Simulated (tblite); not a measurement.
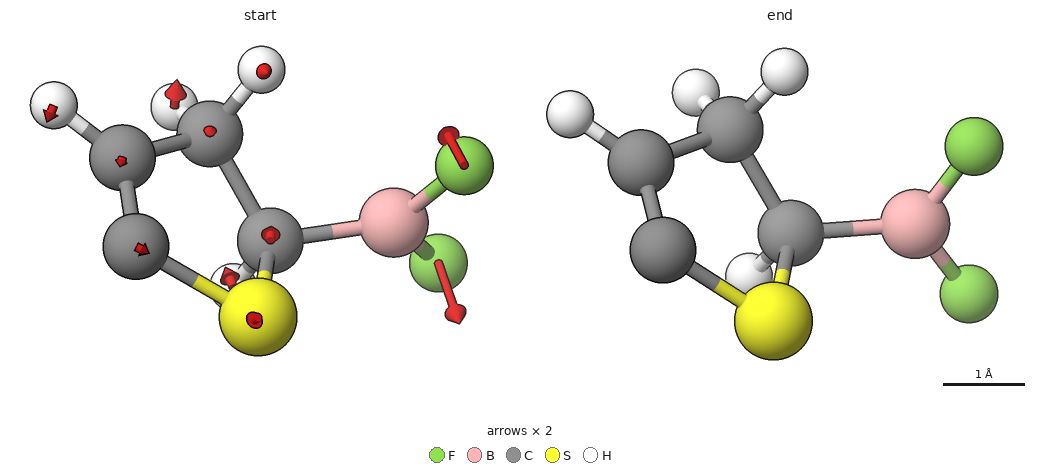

The structure of C₄H₄BF₂S (multiplicity 2) before (left) and after (right) a relaxation, at one scale. The red arrows give the displacements, magnified 2 times.

The picture is a ball-and-stick view, seen at a tilt.

Theory: GFN2-xTB geometry optimisation, gas phase in tblite 0.8.0. 

What changed between the two?

The energy falls by 82.5 kJ/mol in 58 geometry steps. The atom that moves furthest after the best rigid fit is an F atom (0.64 Å). Largest moves by element: F 0.64 Å, H 0.22 Å, C 0.15 Å, S 0.14 Å, B 0.03 Å. Near-neighbour distances that change, for instance: B–F 1.464 → 1.317 Å, C–S 1.790 → 1.701 Å, C–S 1.817 → 1.903 Å, C–C 1.494 → 1.519 Å. Among the angles between lasting bonds that change: B–C–C 112.1° → 117.4°, F–B–F 118.6° → 114.5°, S–C–H 108.6° → 104.5°. Groups turn about B–C by about 30°.

Cost: the GFN2-xTB geometry optimisation behind this (12 atoms in its input) took 0.44 s of wall time on one thread of Intel Xeon at 2.7 GHz, with a peak memory of 0.18 GiB. The host was shared with other jobs.
